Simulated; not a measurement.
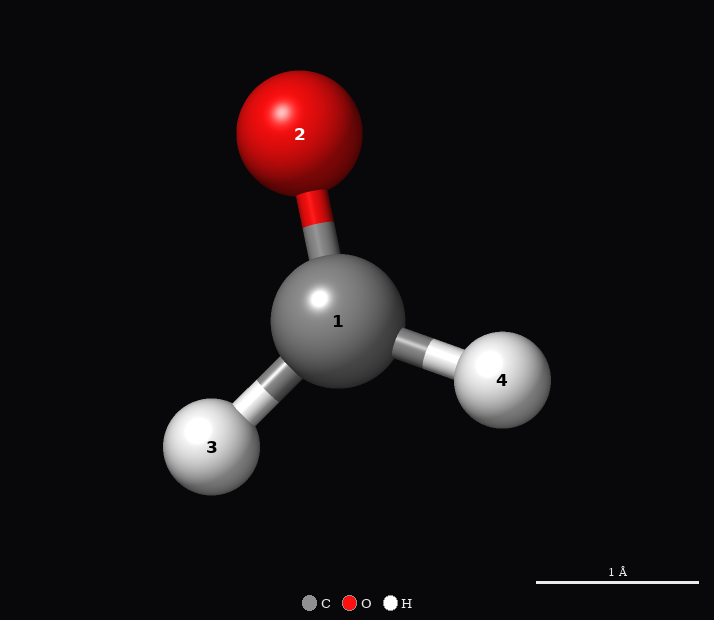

The atoms are numbered. The geometry was computed by an optimisation with PBE0-D4/def2-TZVP. No frequency run is at hand to confirm it as a minimum.

Give the bond lengths.

| bond | length (Å) |
| --- | --- |
| C1–O2 | 1.195 |
| C1–H3 | 1.109 |
| C1–H4 | 1.109 |

Timing: the PBE0-D4/def2-TZVP relaxation behind this (4 atoms in its input) took 3.2 s (wall time) on 2 threads (processor not recorded). The program was a development build.
